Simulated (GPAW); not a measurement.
# Band structure of PbCl₂

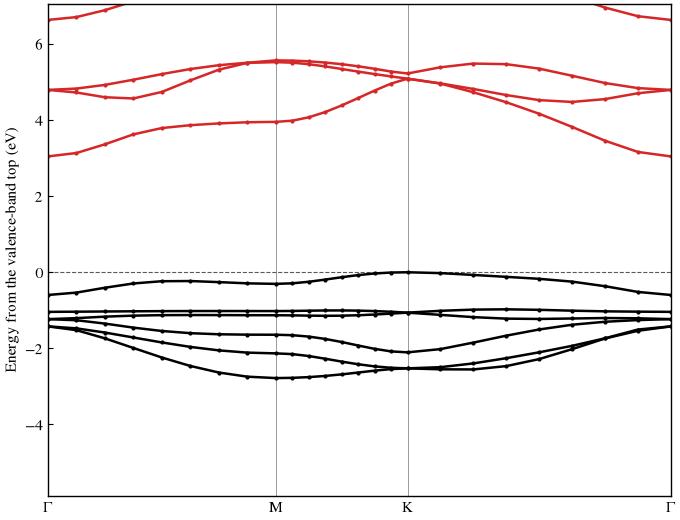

A single layer of PbCl₂ with a hexagonal cell, 3.0 Å from its lowest to its highest nuclei; a = 4.377 Å in the plane. The bands below were taken from a PBE calculation by GPAW (a plane-wave cutoff of 450 eV). Dots are the computed points. Zero is the top of the valence band.

Along this path the valence-band top lies at K and the conduction-band bottom at Γ. The gap between them is 3.04 eV and indirect; the smallest vertical gap is 3.64 eV, at Γ. The uppermost valence band stands alone and spans 0.6 eV. A gap of 0.4 eV parts them from the next set. Gaps from PBE tend to fall short of measured ones, often by a third or more. Spin–orbit coupling is left out.

```
point  highest filled (eV)  lowest empty (eV)  difference (eV)
    Γ                −0.60               3.04             3.64
    M                −0.31               3.95             4.26
    K                 0.00               5.09             5.09
```

Measured cost of this study's runs, whether or not they are used above (GPAW, PBE, PbCl2, 3 atoms, cutoff 450 eV), all on 8 MPI ranks of Arm Neoverse V1, shared host:

| run | k-mesh | wall time |
| --- | --- | --- |
| SCF | 9×9×1 | 8.7 s |
| bands | – | 15 s |

Each time is that of one step. Some steps read the files of earlier runs, which need not all be listed here.
